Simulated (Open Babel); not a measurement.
# Geometry relaxation of C2H8BrPSi2

The run: geometry relaxation of C2H8BrPSi2, SMILES C=C(Br)[SiH2]P[SiH3]. Method and program: MMFF94 (Open Babel 3.2.1).

The geometry comes from this level: GFN2-xTB.

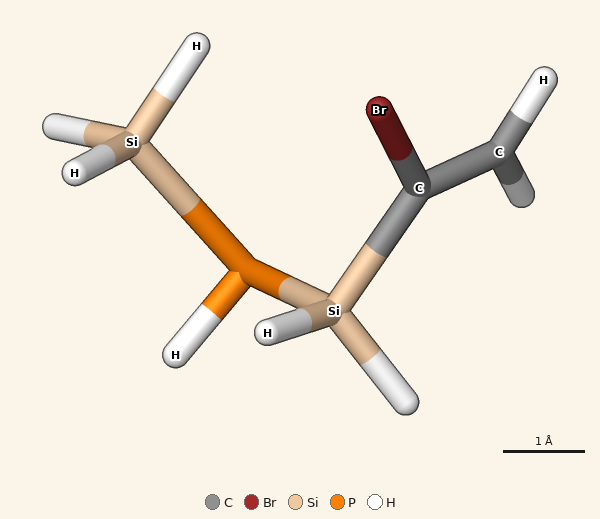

Figure 1. The structure as given in the input (stick view, seen at a tilt). Bond lengths as drawn: Br–C 1.92 Å, C–C 1.32 Å, C–H 1.08 Å, C–Si 1.90 Å, H–P 1.38 Å, H–Si 1.46 to 1.47 Å and P–Si 2.23 to 2.24 Å.

The input (minimise.py):
```python
import json, sys
from openbabel import openbabel as ob, pybel

mol = next(pybel.readfile("xyz", "mol.xyz"))
start = [list(a.coords) for a in mol.atoms]
symbols = [ob.GetSymbol(a.atomicnum) for a in mol.atoms]
print("formula", mol.formula, " perceived SMILES", mol.write("can").split()[0])

ff = ob.OBForceField.FindForceField("MMFF94")
if not ff.Setup(mol.OBMol):
    sys.exit("force field parameters are missing for this molecule")
unit = ff.GetUnit()
to_kcal = 1.0 if unit.startswith("kcal") else 1 / 4.184
e0 = ff.Energy()
print(f"start energy {e0:.5f} {unit}")
ff.FastRotorSearch()
print(f"after the rotor search {ff.Energy():.5f} {unit}")
path = []
ff.ConjugateGradientsInitialize(2500, 0.0001)
step, going = 0, True
while going and step < 2500:
    going = ff.ConjugateGradientsTakeNSteps(250)
    step += 250
    ff.GetCoordinates(mol.OBMol)
    path.append((step, ff.Energy() * to_kcal, [list(a.coords) for a in mol.atoms]))
    print(f"step {step:5d}  E = {ff.Energy():12.5f} {unit}")
done = step < 2500
print("converged" if done else "step limit reached")
terms = dict(bond=ff.E_Bond(), angle=ff.E_Angle(), stretch_bend=ff.E_StrBnd(), torsion=ff.E_Torsion(), out_of_plane=ff.E_OOP(), van_der_waals=ff.E_VDW(), electrostatic=ff.E_Electrostatic())
for k, e in terms.items():
    print(f"{k:<15} {e:12.5f} {unit}")
print(f"{'total':<15} {ff.Energy():12.5f} {unit}")
print(mol.write("xyz"))
out = dict(symbols=symbols, start=start, start_energy=e0 * to_kcal, energy=ff.Energy() * to_kcal, energy_term_names=list(terms), energy_terms=[e * to_kcal for e in terms.values()])
out.update(final=[list(a.coords) for a in mol.atoms], path=path, success=done)
json.dump(out, open("results.json", "w"))
```

File mol.xyz:
```
14

C      1.087830    -2.073670    -0.929670
C      0.896460    -1.405850     0.193270
Br     2.420550    -0.884260     1.235860
Si    -0.777860    -0.836820     0.874970
P     -1.524780     0.631950    -0.627190
Si    -0.121920     2.354140    -0.330710
H      0.237910    -2.362580    -1.527310
H      2.061020    -2.356130    -1.299520
H     -0.559700    -0.333220     2.233850
H     -1.688120    -1.984760     0.894500
H     -2.538300     1.116460     0.174500
H      1.156000     1.946370    -0.909980
H     -0.701210     3.479390    -1.062510
H      0.052120     2.708970     1.079940
```

Machine: 1 thread of Intel Xeon (Sapphire Rapids), 192 GiB of memory available, shared host.

Launch command:
```bash
python minimise.py
```

Log:
```
formula C2H8BrPSi2  perceived SMILES [SiH3]P[SiH2]C(=C)Br
start energy -4.30508 kcal/mol
after the rotor search -3.88816 kcal/mol
step   250  E =     -8.39542 kcal/mol
converged
bond                 0.59809 kcal/mol
angle                0.89192 kcal/mol
stretch_bend        -0.40701 kcal/mol
torsion             17.98503 kcal/mol
out_of_plane         0.00000 kcal/mol
van_der_waals        1.86111 kcal/mol
electrostatic      -29.32457 kcal/mol
total               -8.39542 kcal/mol
14
mol.xyz
C          1.98413       -0.63137        0.01032
C          0.93639       -1.44895        0.19607
Br         1.11246       -3.29794       -0.09238
Si        -0.74793       -0.89957        0.73454
P         -1.49927        0.68047       -0.61206
Si        -1.68563       -0.59987       -2.39009
H          1.92388        0.44128        0.17168
H          2.94928       -1.01511       -0.31296
H         -0.63779       -0.28444        2.08145
H         -1.72755       -2.01298        0.78853
H         -0.25311        1.25863       -0.93603
H         -2.81681       -1.54366       -2.22667
H         -1.90093        0.28028       -3.56363
H         -0.42525       -1.34483       -2.61524
```

Summary:

| quantity | value |
| --- | --- |
| outcome | converged |
| total energy | −0.013379 hartree |
| peak memory | 0.07 GiB |

Remarks:

Settings chosen away from the usual ones: conf; crit; every; nmax; search; search_algo; steps.

The Open Babel run behind this (14 atoms in its input) took 0.14 s (wall time) on one thread of Intel Xeon Platinum 8488C (Sapphire Rapids). The machine was shared with other jobs, which can slow a run.
